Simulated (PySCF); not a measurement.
**Run report: GeB2H3Cl3, geometry relaxation**

System: GeB2H3Cl3.
Method: PBE0-D3(BJ)/def2-SVP geometry optimisation, gas phase (PySCF 2.14.0).

It belongs to a series of runs on one base structure; here: H on Ge replaced by BH2.

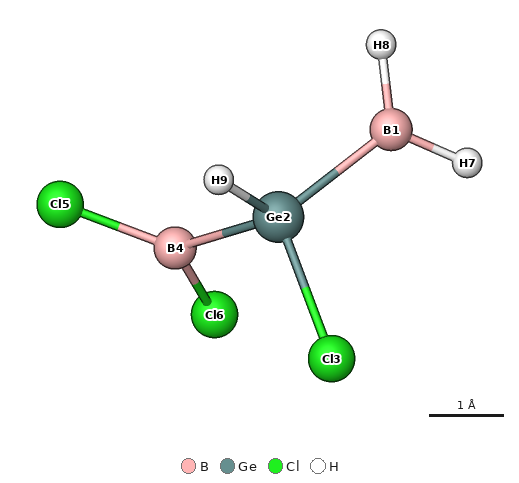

**Figure 1.** The input geometry (ball-and-stick view, seen at a tilt; atoms are numbered from 1 in the order of the input). Sticks mark near contacts. Bond lengths as drawn: B–Cl 1.67 to 1.70 Å, B–Ge 2.00 to 2.10 Å, B–H 1.16 Å, Cl–Ge 2.15 Å and Ge–H 1.54 Å.

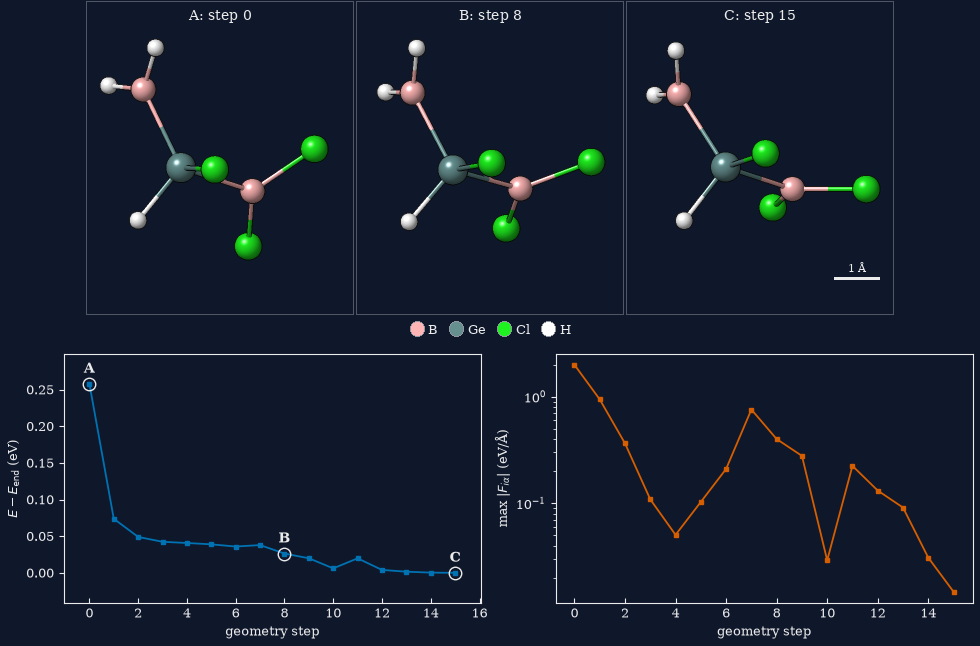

**Figure 2.** Frames of the relaxation (ball-and-stick view, seen at an oblique angle) above the curves, on which the letters mark them (steps are counted from 0).

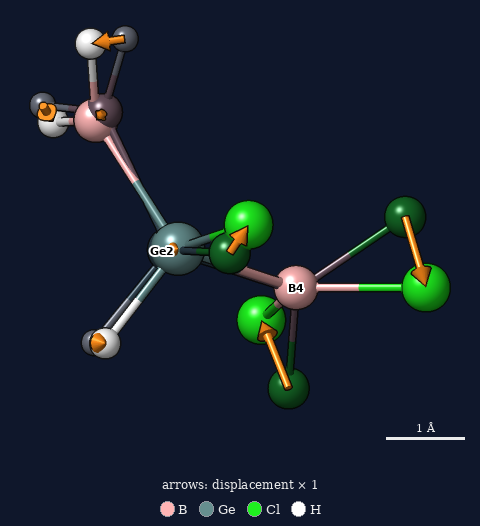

**Figure 3.** Start (faint) and end (solid) with the displacements as orange arrows, at true length (ball-and-stick view, seen at an oblique angle). The two geometries are laid on each other by the best rigid fit. The largest move after the best rigid fit is that of Cl5, 1.08 Å. Largest moves by element: Cl 1.08 Å, H 0.45 Å, B 0.17 Å, Ge 0.16 Å. Distances before and after: B4–Cl5 1.667 → 1.748 Å, B1–Ge2 2.004 → 2.051 Å, B1–H8 1.160 → 1.207 Å, B1–H7 1.163 → 1.205 Å. Among the angles that change: Ge2–B4–Cl6 117.5° → 122.5°, Ge2–B4–Cl5 121.9° → 117.8°, B1–Ge2–H9 114.5° → 110.5°. After 15 geometry steps the energy has fallen by 0.258 eV. The largest force component goes from 2 to 0.015 eV/Å. (Atoms are counted from 1 in the order of the input.)

The input and output of the run follow.

Input file:
```
{"job": {"xc": "PBE0", "basis": "def2-SVP", "d3": "d3bj", "grid": 1, "shake": 0.01, "kind": "geom"}, "charge": 0, "multiplicity": 1}
B     -1.757610    -0.087460     0.508710
Ge    -0.038690     0.613060    -0.246830
Cl    -0.194150     0.861530    -2.378130
B      1.652730    -0.596420     0.043110
Cl     2.901800    -0.138540     1.047870
Cl     1.672430    -2.117610    -0.719990
H     -2.522100    -0.645760    -0.166810
H     -2.005430     0.074640     1.630720
H      0.348810     2.019390     0.247620
```

The first line tells a small driver script what to run in PySCF; the rest is the geometry in Å.

Launched with:
```bash
OMP_NUM_THREADS=1 python <driver script> task.json out
```

Output:
```
step   0  E = -3507.67560712  max force = 0.038718
step   1  E = -3507.68237508  max force = 0.018346
step   2  E = -3507.68328510  max force = 0.007089
step   3  E = -3507.68353035  max force = 0.002115
step   4  E = -3507.68358948  max force = 0.000983
step   5  E = -3507.68365762  max force = 0.002002
step   6  E = -3507.68376821  max force = 0.004085
step   7  E = -3507.68369452  max force = 0.014745
step   8  E = -3507.68411933  max force = 0.007795
step   9  E = -3507.68435524  max force = 0.005420
step  10  E = -3507.68486188  max force = 0.000568
step  11  E = -3507.68435939  max force = 0.004363
step  12  E = -3507.68493981  max force = 0.002560
step  13  E = -3507.68502847  max force = 0.001773
step  14  E = -3507.68507515  max force = 0.000600
step  15  E = -3507.68508578  max force = 0.000288
optimisation converged
```

Trajectory as extended XYZ (Å, eV, eV/Å), 16 frames, from step=0 to step=15:
```
9
Properties=species:S:1:pos:R:3:forces:R:3 step=0 energy=-95448.71498
B    -1.7576   -0.0875    0.5087    0.3796   0.2107  -0.3047
Ge   -0.0387    0.6131   -0.2468    0.9608   0.2893   0.3288
Cl   -0.1941    0.8615   -2.3781   -0.0901  -0.0235  -0.6727
B     1.6527   -0.5964    0.0431   -1.9910   0.3585  -0.6721
Cl    2.9018   -0.1385    1.0479    1.6773   0.7011   1.3292
Cl    1.6724   -2.1176   -0.7200    0.0751  -1.1777  -0.6649
H    -2.5221   -0.6458   -0.1668   -0.6980  -0.5633  -0.6659
H    -2.0054    0.0746    1.6307   -0.2087   0.1157   1.2289
H     0.3488    2.0194    0.2476   -0.1049   0.0893   0.0934
9
Properties=species:S:1:pos:R:3:forces:R:3 step=1 energy=-95448.89914
B    -1.0645    0.1213    0.2041    0.0092   0.1065  -0.0423
Ge    0.7048    0.8217   -0.5861   -0.3457   0.0558  -0.2396
Cl    0.5292    0.9462   -2.7797    0.0199  -0.0225   0.2530
B     2.2207   -0.5258   -0.2440    0.9434   0.0636   0.4424
Cl    3.5577   -0.0685    0.8538   -0.6826  -0.3045  -0.5116
Cl    2.2493   -2.0861   -1.0185   -0.0136   0.1273   0.1028
H    -1.8560   -0.4601   -0.4951    0.0298  -0.0043   0.0112
H    -1.2974    0.2683    1.3804    0.0306  -0.0366  -0.0085
H     1.1006    2.2326   -0.1203    0.0092   0.0148  -0.0075
9
Properties=species:S:1:pos:R:3:forces:R:3 step=2 energy=-95448.92391
B    -1.0622    0.1282    0.2004    0.0222  -0.0017   0.0087
Ge    0.6956    0.8326   -0.5947   -0.0101  -0.0359  -0.0979
Cl    0.5147    0.9480   -2.7762    0.0051  -0.0097   0.0715
B     2.2425   -0.5137   -0.2490    0.3645   0.1154   0.3520
Cl    3.5490   -0.1123    0.8696   -0.3508  -0.0584  -0.2680
Cl    2.2516   -2.0777   -1.0057   -0.0409  -0.0235  -0.0636
H    -1.8467   -0.4653   -0.4950   -0.0058   0.0117  -0.0006
H    -1.2835    0.2611    1.3799    0.0057  -0.0104  -0.0015
H     1.0835    2.2486   -0.1348    0.0103   0.0124  -0.0005
9
Properties=species:S:1:pos:R:3:forces:R:3 step=3 energy=-95448.93058
B    -1.0563    0.1284    0.2009    0.0079  -0.0096   0.0210
Ge    0.6960    0.8312   -0.5999    0.0272  -0.0202  -0.0207
Cl    0.5156    0.9404   -2.7747   -0.0074   0.0006  -0.0382
B     2.2446   -0.5123   -0.2464    0.0130   0.0712   0.1088
Cl    3.5159   -0.1089    0.8811   -0.0158   0.0025  -0.0081
Cl    2.2566   -2.0708   -1.0164   -0.0129  -0.0413  -0.0612
H    -1.8464   -0.4608   -0.4914   -0.0131   0.0085  -0.0044
H    -1.2679    0.2538    1.3827    0.0000  -0.0087   0.0073
H     1.0865    2.2485   -0.1414    0.0011  -0.0029  -0.0045
9
Properties=species:S:1:pos:R:3:forces:R:3 step=4 energy=-95448.93219
B    -1.0549    0.1273    0.2023    0.0038  -0.0030   0.0123
Ge    0.6954    0.8294   -0.6050    0.0111  -0.0078  -0.0040
Cl    0.5164    0.9327   -2.7809   -0.0038  -0.0038  -0.0162
B     2.2444   -0.5084   -0.2387   -0.0342   0.0151  -0.0023
Cl    3.5061   -0.1127    0.8958    0.0339   0.0185   0.0506
Cl    2.2636   -2.0585   -1.0295   -0.0034  -0.0240  -0.0338
H    -1.8512   -0.4579   -0.4866   -0.0080   0.0086  -0.0030
H    -1.2601    0.2501    1.3857    0.0051  -0.0084   0.0043
H     1.0847    2.2477   -0.1487   -0.0045   0.0048  -0.0078
9
Properties=species:S:1:pos:R:3:forces:R:3 step=5 energy=-95448.93404
B    -1.0510    0.1254    0.2054   -0.0040   0.0044   0.0049
Ge    0.6944    0.8262   -0.6152   -0.0033   0.0038   0.0046
Cl    0.5146    0.9190   -2.7924   -0.0013  -0.0087   0.0141
B     2.2447   -0.5037   -0.2316   -0.0672  -0.0447  -0.1030
Cl    3.4804   -0.1163    0.9310    0.0523   0.0067   0.0715
Cl    2.2837   -2.0400   -1.0552    0.0217   0.0305   0.0220
H    -1.8609   -0.4499   -0.4762   -0.0002   0.0087  -0.0023
H    -1.2409    0.2416    1.3923    0.0107  -0.0081   0.0004
H     1.0794    2.2474   -0.1636   -0.0088   0.0073  -0.0123
9
Properties=species:S:1:pos:R:3:forces:R:3 step=6 energy=-95448.93705
B    -1.0434    0.1224    0.2124   -0.0147   0.0116  -0.0027
Ge    0.6907    0.8195   -0.6352   -0.0168   0.0187   0.0199
Cl    0.5057    0.8902   -2.8131   -0.0004  -0.0148   0.0448
B     2.2458   -0.4944   -0.2234   -0.0835  -0.1061  -0.2101
Cl    3.4229   -0.1278    1.0030    0.0553  -0.0090   0.0836
Cl    2.3382   -1.9996   -1.1052    0.0493   0.0906   0.0891
H    -1.8800   -0.4318   -0.4547    0.0070   0.0071  -0.0020
H    -1.2006    0.2236    1.4059    0.0144  -0.0072  -0.0056
H     1.0653    2.2475   -0.1952   -0.0107   0.0093  -0.0170
9
Properties=species:S:1:pos:R:3:forces:R:3 step=7 energy=-95448.93505
B    -1.0056    0.1111    0.2511   -0.0719   0.0400  -0.0436
Ge    0.6652    0.7675   -0.7462   -0.1067   0.0501   0.1669
Cl    0.4487    0.7099   -2.9209    0.0149  -0.0323   0.1750
B     2.2482   -0.4441   -0.1853    0.0091  -0.2456  -0.7582
Cl    3.0212   -0.2602    1.3559    0.0556  -0.0638   0.1027
Cl    2.7494   -1.6792   -1.3346    0.0383   0.2197   0.4400
H    -1.9877   -0.3034   -0.3125    0.0398  -0.0075  -0.0076
H    -0.9733    0.1171    1.4603    0.0205   0.0140  -0.0361
H     0.9785    2.2310   -0.3734    0.0004   0.0254  -0.0391
9
Properties=species:S:1:pos:R:3:forces:R:3 step=8 energy=-95448.94661
B    -1.0240    0.1171    0.2365   -0.0313   0.0326  -0.0151
Ge    0.6761    0.7903   -0.6966   -0.0501   0.0301   0.0654
Cl    0.4669    0.7843   -2.8721    0.0026  -0.0225   0.0900
B     2.2503   -0.4681   -0.2091   -0.0202  -0.1615  -0.4008
Cl    3.1961   -0.1878    1.2233    0.0143  -0.0553   0.0529
Cl    2.5808   -1.8360   -1.2523    0.0423   0.1652   0.2495
H    -1.9458   -0.3578   -0.3779    0.0259   0.0018  -0.0036
H    -1.0730    0.1667    1.4431    0.0167   0.0011  -0.0167
H     1.0171    2.2408   -0.3005   -0.0002   0.0085  -0.0215
9
Properties=species:S:1:pos:R:3:forces:R:3 step=9 energy=-95448.95303
B    -1.0210    0.1245    0.2407   -0.0203   0.0202  -0.0069
Ge    0.6763    0.7872   -0.7030   -0.0363   0.0314   0.0386
Cl    0.4555    0.7691   -2.8758   -0.0049  -0.0179   0.0584
B     2.2509   -0.4698   -0.2186   -0.0262  -0.1278  -0.2787
Cl    3.1475   -0.2057    1.2499    0.0300  -0.0408   0.0433
Cl    2.6227   -1.8233   -1.2594    0.0342   0.1268   0.1749
H    -1.9502   -0.3386   -0.3708    0.0137   0.0019   0.0001
H    -1.0578    0.1666    1.4478    0.0063   0.0036  -0.0129
H     1.0206    2.2397   -0.3164    0.0035   0.0025  -0.0168
9
Properties=species:S:1:pos:R:3:forces:R:3 step=10 energy=-95448.96681
B    -1.0133    0.1466    0.2646    0.0014   0.0128  -0.0099
Ge    0.6677    0.7614   -0.7369   -0.0120  -0.0094   0.0292
Cl    0.4005    0.6757   -2.8986   -0.0081  -0.0116  -0.0057
B     2.2572   -0.4685   -0.2363   -0.0018  -0.0037  -0.0025
Cl    2.9458   -0.3110    1.3620    0.0032  -0.0066   0.0131
Cl    2.8531   -1.6888   -1.3183    0.0160   0.0176  -0.0180
H    -1.9914   -0.2493   -0.3160   -0.0028  -0.0039   0.0040
H    -0.9868    0.1567    1.4719   -0.0138   0.0079  -0.0005
H     1.0117    2.2268   -0.3980    0.0181  -0.0031  -0.0098
9
Properties=species:S:1:pos:R:3:forces:R:3 step=11 energy=-95448.95314
B    -0.9981    0.1692    0.2985   -0.0037  -0.0108  -0.0368
Ge    0.6471    0.7014   -0.8041   -0.0216   0.0117   0.1125
Cl    0.3239    0.4817   -2.9425    0.0079   0.0057  -0.0774
B     2.2792   -0.4368   -0.2424   -0.1200  -0.0157   0.2244
Cl    2.5255   -0.6163    1.4859    0.0570   0.0412  -0.0575
Cl    3.3234   -1.2631   -1.3422    0.1102  -0.0629  -0.1613
H    -2.0644   -0.0795   -0.2019   -0.0117  -0.0105   0.0026
H    -0.8527    0.0999    1.4947   -0.0471   0.0248   0.0106
H     0.9606    2.1932   -0.5517    0.0290   0.0165  -0.0169
9
Properties=species:S:1:pos:R:3:forces:R:3 step=12 energy=-95448.96893
B    -1.0084    0.1613    0.2840    0.0029   0.0083  -0.0159
Ge    0.6570    0.7292   -0.7696   -0.0159  -0.0180   0.0589
Cl    0.3577    0.5720   -2.9201   -0.0018  -0.0025  -0.0386
B     2.2688   -0.4565   -0.2410   -0.0394   0.0197   0.1317
Cl    2.7373   -0.4520    1.4470    0.0107   0.0223  -0.0388
Cl    3.0980   -1.4882   -1.3569    0.0579  -0.0400  -0.0958
H    -2.0328   -0.1644   -0.2586   -0.0079  -0.0077   0.0020
H    -0.9237    0.1400    1.4881   -0.0281   0.0132   0.0059
H     0.9906    2.2082   -0.4783    0.0217   0.0047  -0.0092
9
Properties=species:S:1:pos:R:3:forces:R:3 step=13 energy=-95448.97135
B    -1.0203    0.1625    0.2811    0.0073   0.0185  -0.0091
Ge    0.6574    0.7288   -0.7546   -0.0047  -0.0327   0.0435
Cl    0.3659    0.5803   -2.9080   -0.0039  -0.0039  -0.0276
B     2.2709   -0.4640   -0.2383   -0.0004   0.0346   0.0912
Cl    2.8053   -0.4205    1.4285   -0.0148   0.0110  -0.0336
Cl    3.0589   -1.5233   -1.3613    0.0216  -0.0256  -0.0686
H    -2.0299   -0.1814   -0.2781   -0.0042  -0.0078   0.0033
H    -0.9632    0.1615    1.4870   -0.0185   0.0086   0.0039
H     0.9995    2.2058   -0.4618    0.0177  -0.0028  -0.0028
9
Properties=species:S:1:pos:R:3:forces:R:3 step=14 energy=-95448.97262
B    -1.0336    0.1696    0.2844    0.0076   0.0153  -0.0028
Ge    0.6563    0.7181   -0.7411    0.0036  -0.0309   0.0107
Cl    0.3654    0.5643   -2.8957   -0.0071  -0.0018  -0.0164
B     2.2789   -0.4692   -0.2382    0.0114   0.0162   0.0267
Cl    2.8408   -0.4161    1.4173   -0.0096  -0.0018  -0.0053
Cl    3.0615   -1.5184   -1.3781   -0.0068   0.0034  -0.0196
H    -2.0330   -0.1838   -0.2873   -0.0010  -0.0059   0.0036
H    -1.0013    0.1906    1.4911   -0.0072   0.0066   0.0008
H     1.0097    2.1945   -0.4579    0.0090  -0.0012   0.0024
9
Properties=species:S:1:pos:R:3:forces:R:3 step=15 energy=-95448.97291
B    -1.0427    0.1783    0.2903    0.0035   0.0075   0.0012
Ge    0.6536    0.7028   -0.7366    0.0052  -0.0148  -0.0110
Cl    0.3567    0.5325   -2.8903   -0.0051   0.0006  -0.0033
B     2.2874   -0.4704   -0.2381    0.0133  -0.0020   0.0019
Cl    2.8354   -0.4418    1.4218   -0.0053  -0.0010   0.0033
Cl    3.1024   -1.4747   -1.3968   -0.0135   0.0119   0.0014
H    -2.0416   -0.1735   -0.2836    0.0011  -0.0053   0.0026
H    -1.0203    0.2153    1.4967    0.0000   0.0054   0.0006
H     1.0136    2.1812   -0.4689    0.0008  -0.0022   0.0033
```

Summary:

```json
{"quantity": "outcome", "value": "converged"}
{"quantity": "total energy", "value": "−3507.685086 hartree"}
{"quantity": "dipole moment", "value": "2.10 D"}
{"quantity": "point group", "value": "C1"}
{"quantity": "hardware", "value": "1 CPU thread, shared host"}
{"quantity": "wall time", "value": "2.5 min"}
{"quantity": "peak memory", "value": "0.55 GiB"}
```

Hardware: one thread of Arm Neoverse V1. The machine was shared with other jobs.
